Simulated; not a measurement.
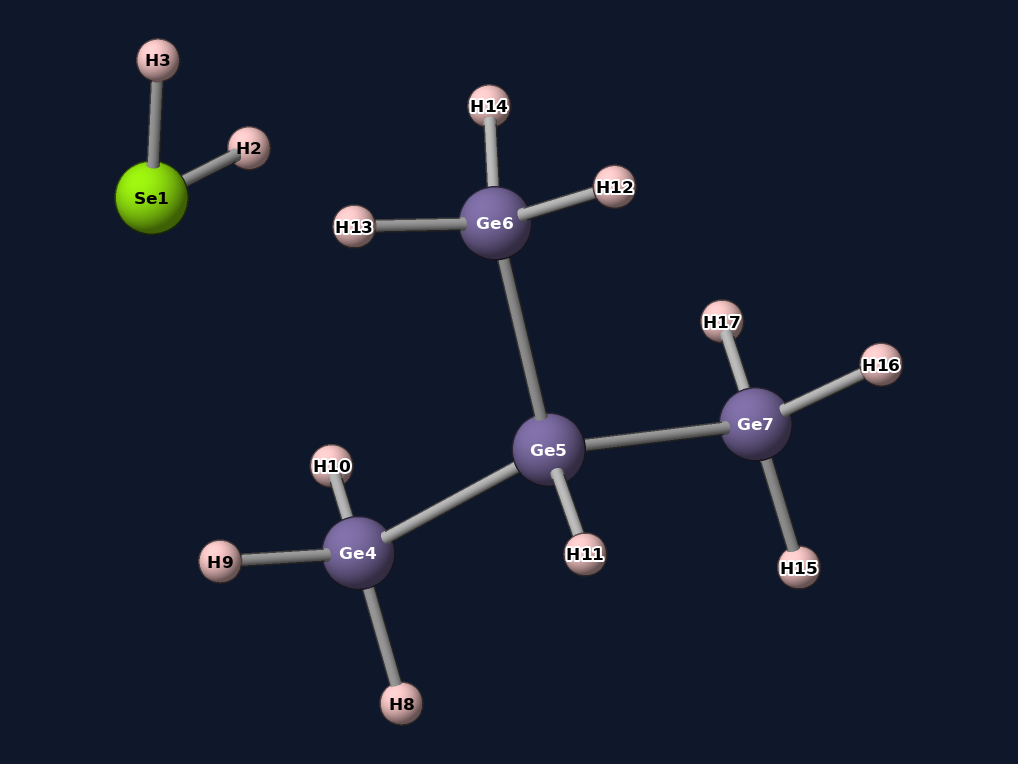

The questions are on Mulliken charges. The geometry was computed by an optimisation with PBE0-D4/def2-TZVP. No frequency run is at hand to confirm it as a minimum. Level of theory: RKS PBE0-D4/def2-TZVP.

List the Mulliken charges.

```
atom  value (e)
 Se1      −0.28
  H2       0.15
  H3       0.15
 Ge4      −0.01
 Ge5      −0.18
 Ge6       0.00
 Ge7       0.01
  H8       0.02
  H9       0.02
 H10       0.01
 H11       0.03
 H12       0.01
 H13       0.02
 H14       0.01
 H15       0.02
 H16       0.02
 H17       0.01
```

Mulliken values depend strongly on the basis set and can even reverse the polarity of a bond.

The PBE0-D4/def2-TZVP relaxation behind this (17 atoms in its input) needed 27 s of wall time on one NVIDIA H100 GPU, with 11 threads (processor not recorded). The program was a development build.
